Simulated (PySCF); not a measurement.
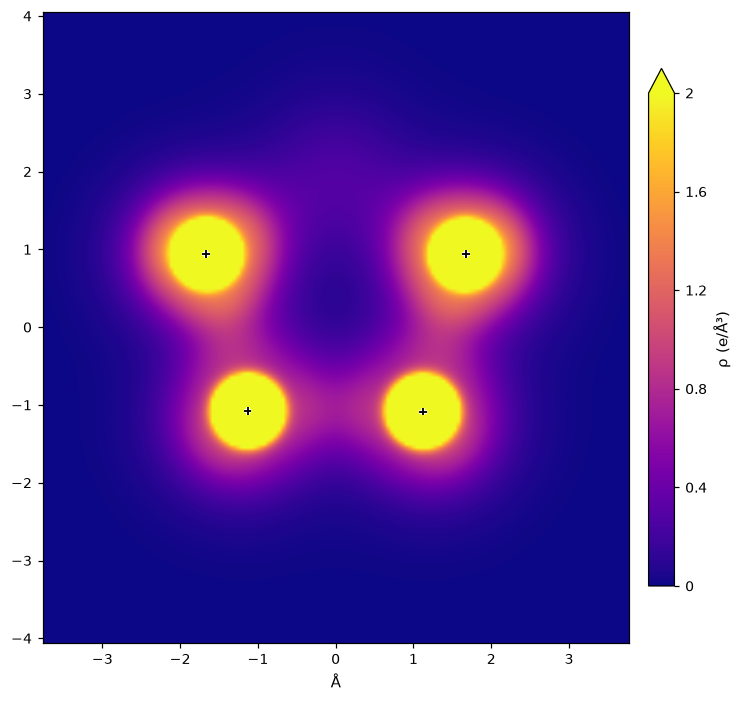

The electron density on a plane through atoms (crosses mark nuclei in the plane).

Method: wB97X-D/def2-SVPD, SCF density, gas phase (PySCF 2.14.0).

Candidates:
A. AsP3S2Se
B. C3H3CuO3

Which system is this?

Candidate A: AsP3S2Se on the plane of atoms P3, P4 and S5, which holds S and P. P–S (2.09 Å): ρ at the midpoint is about 0.9 e/Å³. P–P (2.26 Å): ρ is about 0.71 e/Å³ halfway.

Of two timed runs behind this (TDDFT wB97X-D/def2-SVPD; inputs of 7 to 10 atoms), the shorter needed 46 s of wall time and the longer 61 s, on one thread of Arm Neoverse V1. The hosts were shared with other jobs.
